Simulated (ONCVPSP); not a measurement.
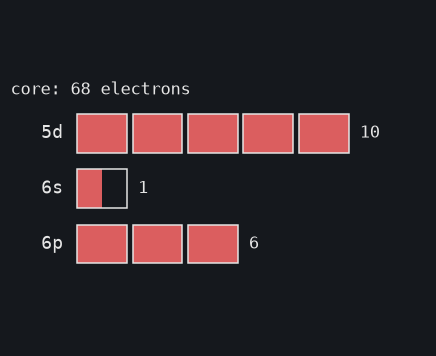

*The valence shells of the reference configuration: a box for each of the 2l + 1 orbitals, shaded by the share of the shell that is filled, with the electron count at the right.*

Run report: At, pseudopotential generation

System: astatine (At, Z = 85), core [Xe] 4f14, reference valence 5d10 6s1 6p6, valence charge 17.
Method: ONCV potential, PBE, scalar-relativistic, made with ONCVPSP 4.0.1.

## The input
```
# ATOM AND REFERENCE CONFIGURATION
# atsym  z   nc   nv     iexc    psfile
  At 85.00   12    3        4      upf
#
#   n    l    f
    1    0    2.00
    2    0    2.00
    2    1    6.00
    3    0    2.00
    3    1    6.00
    3    2   10.00
    4    0    2.00
    4    1    6.00
    4    2   10.00
    4    3   14.00
    5    0    2.00
    5    1    6.00
    5    2   10.00
    6    0    1.00
    6    1    6.00
#
# PSEUDOPOTENTIAL AND OPTIMIZATION
# lmax
    2
#
#   l,   rc,      ep,       ncon, nbas, qcut
    0    1.70    0.00    3    6    3.80
    1    2.25    0.00    3    8    3.60
    2    1.85    0.00    5    9    9.60
#
# LOCAL POTENTIAL
# lloc, lpopt,  rc(5),   dvloc0
    4    5    1.50    0.00
#
# VANDERBILT-KLEINMAN-BYLANDER PROJECTORs
# l, nproj, debl
    0    1    2.70
    1    2    0.80
    2    1    1.50
#
# MODEL CORE CHARGE
# icmod, fcfact, rcfact
    3    4.00    1.75
#
# LOG DERIVATIVE ANALYSIS
# epsh1, epsh2, depsh
   -3.00    5.00    0.02
#
# OUTPUT GRID
# rlmax, drl
    6.00    0.01
#
# TEST CONFIGURATIONS
# ncnf
    4
# nvcnf
#   n    l    f
    3
    5    2   10.00
    6    0    2.00
    6    1    5.00
#
    3
    5    2   10.00
    6    0    2.00
    6    1    4.00
#
    3
    5    2   10.00
    6    0    2.00
    6    1    3.00
#
    3
    5    2   10.00
    6    0    2.00
    6    1    1.00
#
```

Hardware: 1 CPU thread, shared host.

Run as:
```bash
oncvpsp.x < At.dat > At.out
```

## Log (extracts)
```
ONCVPSP  (Optimized Norm-Conservinng Vanderbilt PSeudopotential)
scalar-relativistic version 4.0.1

#   n    l    f        energy (Ha)
    1    0    2.00    -3.5259716E+03
    2    0    2.00    -6.3926231E+02
    2    1    6.00    -5.4349167E+02
    3    0    2.00    -1.5602013E+02
    3    1    6.00    -1.2886021E+02
    3    2   10.00    -1.0248232E+02
    4    0    2.00    -3.6796291E+01
    4    1    6.00    -2.7905087E+01
    4    2   10.00    -1.8022015E+01
    4    3   14.00    -7.2104696E+00
    5    0    2.00    -6.9167413E+00
    5    1    6.00    -4.3545673E+00
    5    2   10.00    -1.5128472E+00
    6    0    1.00    -7.4653668E-01
    6    1    6.00    -2.6788916E-01

Reference configufation results
  iterations    23
  all-electron total energy (Ha)   -2.28674527D+04

Begin loop to  construct optimized pseudo wave functions
and semi-local pseudopoentials for all angular momenta

Calculating optimized projector #   1

 for l=   0

    Fraction of norm inside rc  0.376688
    Optimizing pswf for qcut=   3.79 a_B^-1,  ecut=   7.20 Ha
    Residual kinetic energy error=  3.55D-03 Ha
 ERROR pspot:  first pseudo wave function has node,          program will stop
 ERROR pspot: try changing psp parameters for this l
```

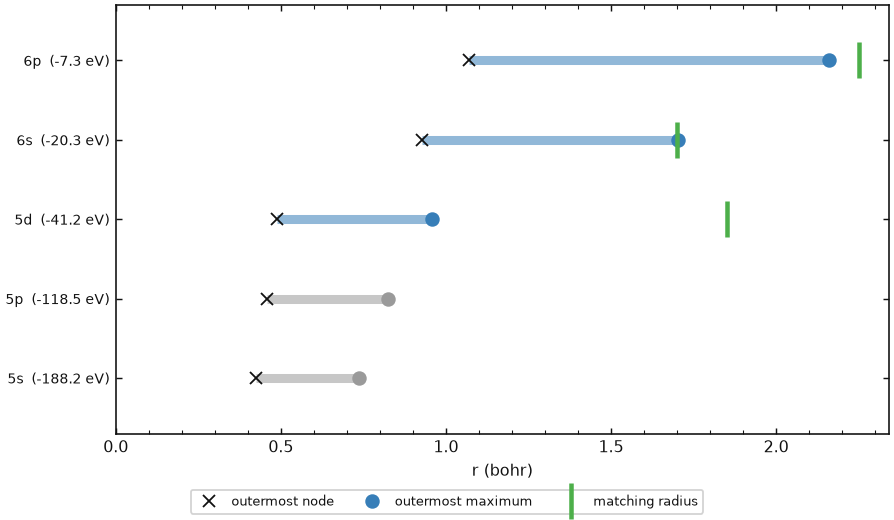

*Outer shells of the all-electron reference atom: each bar runs from the outermost node (or the nucleus) to the outermost maximum of u(r); the tick is the radius chosen for the pseudo-wave. Shells without a tick have no pseudo-wave of their own. Levels, nodes and maxima are from ld1.x, scalar-relativistic.*

- Radii against the shells: 5d: 1.85 bohr, outside the maximum; 6s: 1.70 bohr, between node and maximum; 6p: 2.25 bohr, outside the maximum.

## Outcome

- outcome: ended with an error

## Diagnosis

The generator stopped with the message “ERROR pspot: first pseudo wave function has node, program will stop”. In words: the optimised pseudo-wave of the first projector has a node, so the radial equation cannot be inverted for a potential. It was at work on the s channel when it stopped.

The ONCVPSP run behind this lasted 0.22 s of wall time on one thread (processor not recorded).
